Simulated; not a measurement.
System: Al4CoRu3, space group P4/mmm (No. 123), 8 atoms in the cell.

```xyz
8
Lattice="4.1994 0.0000 0.0000 0.0000 4.1994 0.0000 0.0000 0.0000 5.9532" Properties=species:S:1:pos:R:3 pbc="T T T"
Al    2.0997    0.0000    4.4888
Al    2.0997    0.0000    1.4644
Al    0.0000    2.0997    4.4888
Al    0.0000    2.0997    1.4644
Co    0.0000    0.0000    0.0000
Ru    0.0000    0.0000    2.9766
Ru    2.0997    2.0997    2.9766
Ru    2.0997    2.0997    0.0000
```

Level of theory: DFT PBE, scalar-relativistic, plane waves, PAW, no spin polarisation, 10×10×6 k mesh, 420 eV cutoff.

What does the calculation give for the electronic structure? The path is Γ–X–M–Γ–Z–R–A–Z|X–R|M–A.

A metal: bands cross the Fermi level along this path. The density of states at the Fermi level isn't well fixed here: it changes fast, and within 0.3 eV it runs from 2.7 to 8.9 per eV and cell. Over the range shown, the centre of the Co 3d weight lies 1.0 eV below the Fermi level, and about 80 % of the shell is filled. The tallest peak in the window is at −0.8 eV; by projected weight it is Ru 4d (50 %) and Co 3d (40 %).

The run has no spin polarisation, so a magnetic state may lie lower. The structure is an invented one, so it need not be a known or stable phase.

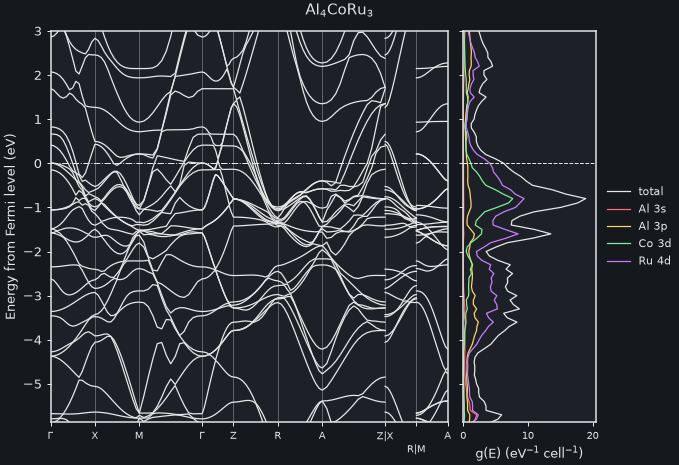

Band structure and density of states. Energies are counted from the Fermi level. The partial curves are projected on Löwdin-orthogonalised atomic shells.

Time and hardware: the PBE single point behind this (8 atoms in its input) needed 5.4 min of wall time on one thread of Intel Xeon at 2.5 GHz (Skylake/Cascade Lake), with a peak memory of 0.81 GiB. Launch command: `dft run input.yaml --threads 1 --pin off --max-ram 2560MiB --backend cpu --events-out ev --progress --plain --runs-dir out`. The host was shared, so the time is rough. The program was a development build.
